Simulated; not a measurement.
C2H6Al (SMILES C[CH2][AlH]) (doublet)

```
atom    x (Å)    y (Å)    z (Å)
   C  -0.4910   0.6154  -0.5683
   C   0.6388  -0.3653  -0.2575
  Al   0.5963  -1.1676   1.5528
   H  -1.4740   0.1400  -0.4931
   H  -0.4097   1.0290  -1.5798
   H  -0.4967   1.4612   0.1264
   H   0.6533  -1.1854  -0.9885
   H   1.6170   0.1217  -0.3765
   H  -0.5453  -0.6953   2.5674
```

All numbers below come from UKS BHLYP-D4/def2-SVP.

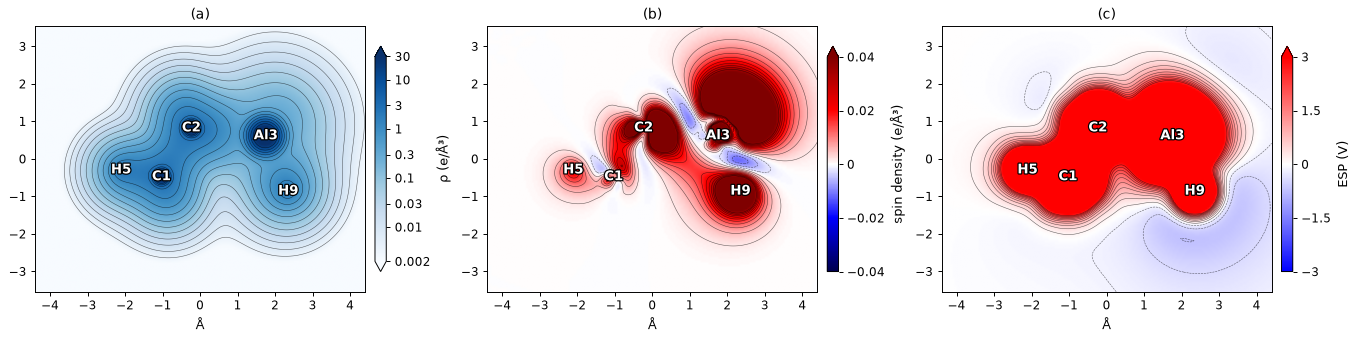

Figure 1. (a) electron density; (b) spin density; (c) electrostatic potential on the plane of atoms C2, Al3 and H9.

Question: What do the fields say about this system?

Answer:
- The plane passes through C, Al and H nuclei.
- C–C (1.53 Å): the density is about 1.6 e/Å³ at the midpoint.
- C–Al (1.98 Å): ρ at the midpoint is about 0.71 e/Å³.
- C–H (1.10 Å): ρ at the midpoint is about 1.9 e/Å³.
- Al–H (1.60 Å): the density is about 0.52 e/Å³ at the midpoint.
- The unpaired spin (1 electron) lies mostly on Al3 (about 0.8), H9 (about 0.1) and C2 (about 0.1), in electrons by Hirshfeld's partition.
- In this plane, outside the dense part of the molecule, the potential is most negative (−0.7 V) near H9.

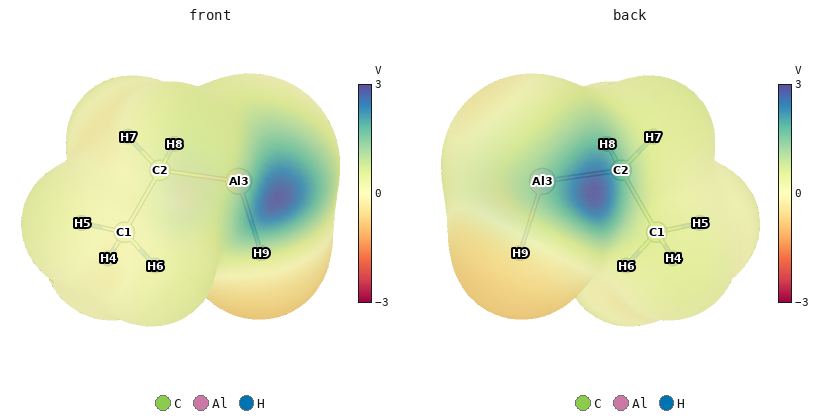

Figure 2. The electrostatic potential painted on the density surface at 0.002 e/bohr³, seen from the front and from behind; red is negative and blue positive.

Question: Where is the surface potential most negative and most positive?

Answer: The most negative region (about −0.7 V) lies over H9, the most positive (about +2.8 V) over Al3.

Time and hardware: the BHLYP-D4/def2-SVP relaxation behind this (9 atoms in its input) took 9.2 s (wall time) on 2 threads of Intel Xeon Platinum 8488C (Sapphire Rapids), with a peak memory of 0.19 GiB. Command: `dft run input.yaml --threads 2 --pin off --max-ram 3072MiB --backend cpu --events-out ev --progress --plain --runs-dir out`. The host was shared with other jobs. The program was a development build.
